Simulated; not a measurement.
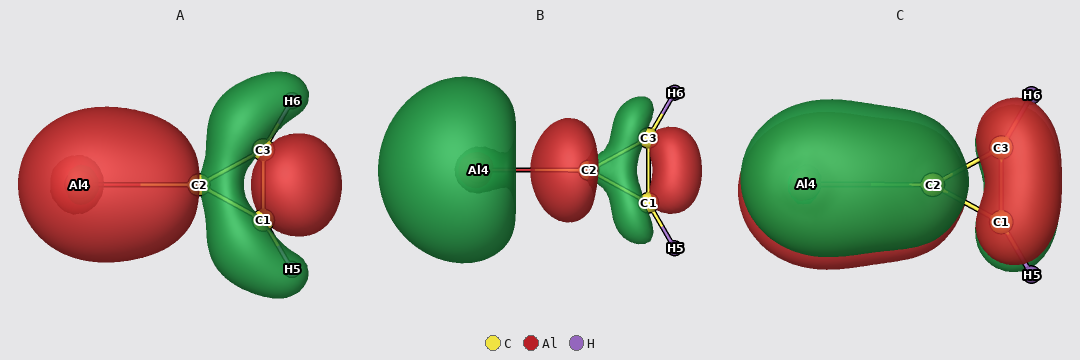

C3H2Al (SMILES [Al][c]1c[cH+]1) (charge +1). Three frontier orbitals at ±0.08 Å⁻³ᐟ² (green and red are the two phases), in no order.

Geometry: B3LYP/6-31G*.

The calculation used isolated molecule in a Gaussian basis; Kohn-Sham density functional theory, functional PBE0.

The calculation's input:

```
crystal:
  periodic: [false, false, false]
  atoms:
    - symbol: C
      position_ang: [1.727359, 1.853192, 1.035260]
    - symbol: C
      position_ang: [0.494049, 1.787924, 1.685548]
    - symbol: C
      position_ang: [0.784922, 1.027856, 0.551583]
    - symbol: Al
      position_ang: [-0.923918, 2.434370, 3.345386]
    - symbol: H
      position_ang: [2.722630, 2.277015, 0.979814]
    - symbol: H
      position_ang: [0.462193, 0.297460, -0.180287]
basis:
  gaussian: {orbitals: def2-TZVPD}
total_charge: 1
hamiltonian: {xc: pbe0}
output: {forces: true, orbitals: {seedname: orbitals}}
```

Command:

```sh
dft run input.yaml --threads 1 --pin off --max-ram 2610MiB --events-out events.jsonl --progress --plain --runs-dir runs
```

**Which picture is the HOMO−1, the HOMO and the LUMO?**

A is the HOMO−1 (−15.25 eV). By Hirshfeld shares it lies mainly on Al4 (about 30 %), C2 (about 30 %), C1 (about 20 %) and C3 (about 20 %); it is symmetric in the molecular plane (an in-plane orbital: σ, lone-pair or in-plane π type). B is the HOMO (−11.56 eV). By Hirshfeld shares it lies mainly on Al4 (about 75 %) and C2 (about 15 %); it is symmetric in the molecular plane (an in-plane orbital: σ, lone-pair or in-plane π type). C is the LUMO (−7.28 eV). It lies mainly on Al4 (about 45 %), C2 (about 30 %), C1 (about 10 %) and C3 (about 10 %); it changes sign across the molecular plane (π type); π-bonding across C1–C3 and C2–Al4; π-antibonding (a node) across C1–C2 and C2–C3.

**What is the HOMO–LUMO gap?**

4.28 eV between the orbital energies.

Run time: the run behind this (6 atoms in its input) took 6.3 s of wall time on one thread of Arm Neoverse V1. The host was shared with other jobs. The program was a development build.
